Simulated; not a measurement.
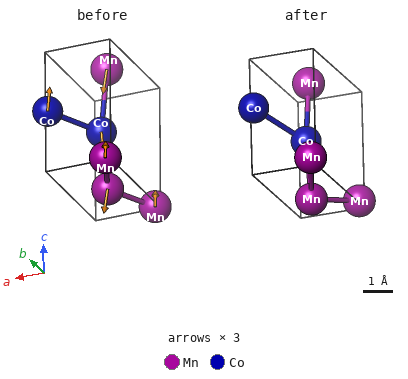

The structure of crystalline MnCo (a generated structure, set up in P1) (coarse preliminary run) before (left) and after (right) a relaxation, at one scale. The orange arrows give the displacements (the part carried along by the change of the cell is left out), magnified 3 times.

Style: ball-and-stick. Shown: the cell of the calculation, from a free direction.

All numbers below come from DFT PBE, scalar-relativistic, plane waves, PAW. Settings: plane-wave cutoff 420 eV; k-point mesh 8 × 6 × 6; occupations gaussian; smearing width 0.2 eV; collinear spin; cell and atoms relaxed; force threshold 0.025 eV/Å; at most 60 steps.

Describe what moved and what it gained.

Answer. The run was cut off at its time limit before the relaxation converged, so the last structure is only a point on the way. A Mn atom moves most relative to the cell: 0.31 Å roughly along [2 −1 −3]. By element the largest moves are Mn 0.31 Å, Co 0.30 Å. The drawn cell changes as follows: a 2.510 → 2.456 Å (−2.2 %), b 4.286 → 4.113 Å (−4.1 %), c 4.710 → 4.664 Å (−1.0 %), α 90.2° → 93.9°, β 89.6° → 86.0°, γ 90.1° → 89.2°; the volume changes by −7.5 %. Some distances before and after: Co–Co 2.701 → 2.585 Å, Co–Mn 2.522 → 2.418 Å, Co–Co 2.301 → 2.391 Å, Co–Co 2.262 → 2.352 Å. Bond angles that change, for instance: Mn–Mn–Co 91.7° → 75.6°, Mn–Mn–Co 93.0° → 77.6°, Mn–Mn–Co 97.2° → 112.0°. The space group stays P1 (No. 1). Over 2 geometry steps the energy falls by 1.269 eV per cell of the calculation. Largest force component: 1.6 eV/Å at the start, 1.3 eV/Å at the end. Pressure: −2.47 GPa at the start and −1.80 GPa at the end.

Run time: the PBE cell relaxation behind this (4 atoms in its input) was stopped at its time limit after 9.4 min of wall time on one thread of Intel Xeon at 2.7 GHz, with a peak memory of 0.73 GiB. The command was `dft run input.yaml --threads 1 --pin off --max-ram 2560MiB --backend cpu --events-out ev --progress --plain --runs-dir out`. The host was shared with other jobs. The program was a development build.
